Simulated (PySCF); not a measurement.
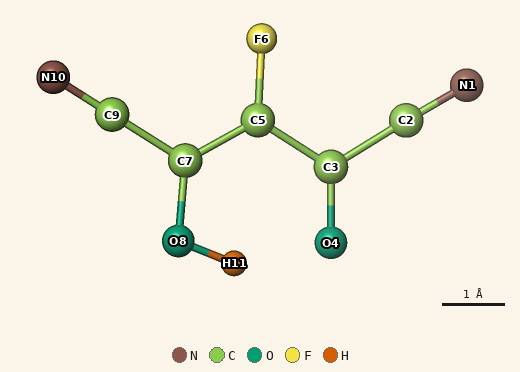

The structure (ball-and-stick view, seen at a tilt; atoms are numbered from 1 in the order of the input). Bond lengths as drawn: C–C 1.37 to 1.46 Å, C–F 1.32 Å, C–N 1.16 Å, C–O 1.23 to 1.31 Å and H–O 1.00 Å.

NMR shielding calculation of C$_{5}$HFN$_{2}$O$_{2}$

The run: NMR shielding calculation of C$_{5}$HFN$_{2}$O$_{2}$. Method and program: GIAO PBE0/pcSseg-1 NMR shielding, non-relativistic, IEF-PCM tetrahydrofuran (PySCF 2.14.0).

The geometry comes from this level: PBE0-D3(BJ)/def2-SVP. Figures and captions count atoms from 1; the log counts them from 0 in places.

Input
```
{"job": {"kind": "nmr", "xc": "PBE0", "basis": "pcSseg-1", "solvent": "tetrahydrofuran", "pop": false}, "charge": 0, "multiplicity": 1}
N     -3.526449    -0.930288     0.238488
C     -2.508369    -0.386882     0.154471
C     -1.241723     0.333898     0.048503
O     -1.221464     1.562626    -0.013362
C     -0.035424    -0.454543     0.021093
F     -0.122598    -1.773527     0.090648
C      1.185431     0.169447    -0.075965
O      1.321494     1.470564    -0.147317
C      2.392178    -0.607587    -0.102756
N      3.362871    -1.237648    -0.123657
H      0.399478     1.856611    -0.116110
```

The first line tells a small driver script what to run in PySCF; the rest is the geometry in Å.

Run on 1 CPU thread, shared host.

Launched with:
```bash
OMP_NUM_THREADS=1 python <driver script> task.json out
```

The program's output
```
coarse grid: 11432 points
cycle   1  E = -549.8782736444  dE =  2.019e+00  |g| = 1.091e+00  |ddm| = 3.572e+00
cycle   2  E = -549.0017540058  dE =  8.765e-01  |g| = 2.365e+00  |ddm| = 2.673e+00
cycle   3  E = -550.1087214806  dE = -1.107e+00  |g| = 1.733e-01  |ddm| = 1.985e+00
cycle   4  E = -550.1111561815  dE = -2.435e-03  |g| = 1.345e-01  |ddm| = 2.108e-01
cycle   5  E = -550.1143117182  dE = -3.156e-03  |g| = 2.555e-02  |ddm| = 9.744e-02
cycle   6  E = -550.1144275961  dE = -1.159e-04  |g| = 1.190e-02  |ddm| = 2.749e-02
cycle   7  E = -550.1144556061  dE = -2.801e-05  |g| = 2.922e-03  |ddm| = 9.341e-03
cycle   8  E = -550.1144569244  dE = -1.318e-06  |g| = 1.294e-03  |ddm| = 2.572e-03
final grid: 117416 points
cycle   9  E = -550.1964797546  dE = -1.713e-05  |g| = 1.230e-02  |ddm| = 3.160e-02
cycle  10  E = -550.1964047099  dE =  7.504e-05  |g| = 2.345e-02  |ddm| = 2.579e-02
cycle  11  E = -550.1965071431  dE = -1.024e-04  |g| = 1.895e-03  |ddm| = 1.733e-02
cycle  12  E = -550.1965077769  dE = -6.339e-07  |g| = 5.405e-04  |ddm| = 1.657e-03
cycle  13  E = -550.1965078265  dE = -4.960e-08  |g| = 1.922e-04  |ddm| = 4.621e-04
cycle  14  E = -550.1965078337  dE = -7.176e-09  |g| = 8.717e-05  |ddm| = 1.890e-04
cycle  15  E = -550.1965078351  dE = -1.455e-09  |g| = 2.817e-05  |ddm| = 7.260e-05
cycle  16  E = -550.1965078353  dE = -1.572e-10  |g| = 6.615e-06  |ddm| = 2.498e-05
```

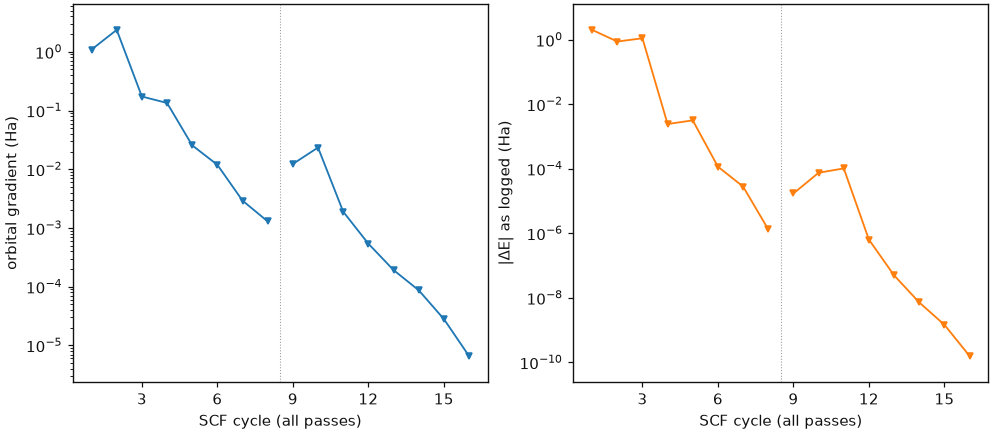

Convergence of the self-consistent field: orbital gradient and size of the energy change against the SCF cycle. The dotted line marks the change from a coarse to the final integration grid. The first 8 cycles use a coarse grid, the final grid takes over at cycle 9, and the field converges after 16 cycles in all.

```
converged SCF energy = -550.1965078353

GIAO shielding tensors (ppm)
atom      isotropic    diamagn.    paramagn.     s11        s22        s33       span
  0 N      -59.295     338.385    -397.680   -219.235   -197.698    239.046    458.281
  1 C       67.315     259.519    -192.204    -47.282    -41.813    291.040    338.321
  2 C       15.274     247.291    -232.018    -81.111     35.067     91.866    172.978
  3 O     -180.465     399.891    -580.355   -588.983   -317.403    364.992    953.975
  4 C       26.455     252.543    -226.089    -57.072     34.735    101.702    158.774
  5 F      349.941     472.117    -122.176    310.664    340.842    398.316     87.652
  6 C       38.208     249.270    -211.063    -44.161     50.516    108.268    152.428
  7 O      182.384     389.476    -207.091     73.207    160.334    313.613    240.406
  8 C       67.716     258.498    -190.781    -45.526    -44.590    293.265    338.791
  9 N      -78.400     338.705    -417.105   -225.504   -221.310    211.614    437.118
 10 H       18.419      28.887     -10.469      6.179     16.170     32.906     26.727
```

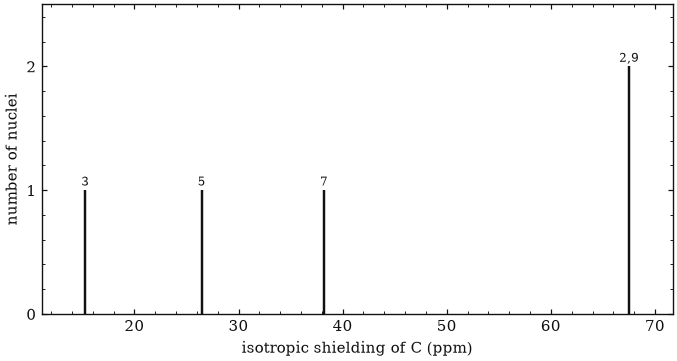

Isotropic shieldings of the carbon nuclei in this fixed geometry, labelled by atom number; shielding grows to the right, so chemical shift grows to the left. The least shielded is C3 (15.3 ppm), the most shielded C9 (67.7 ppm).

Key numbers

| quantity | value |
| --- | --- |
| outcome | converged |
| total energy | −550.196508 hartree |
| HOMO | −8.17 eV |
| LUMO | −3.91 eV |
| dipole moment | 1.96 D |
| isotropic shielding, N | −78.4 to −59.3 ppm |
| isotropic shielding, C | 15.3 to 67.7 ppm |
| isotropic shielding, O | −180.5 to 182.4 ppm |
| isotropic shielding, F | 349.9 ppm |
| isotropic shielding, H | 18.4 ppm |
| wall time | 13 s |
| peak memory | 0.89 GiB |

Hardware used: one thread of AMD EPYC 9R45. The machine was shared with other jobs.
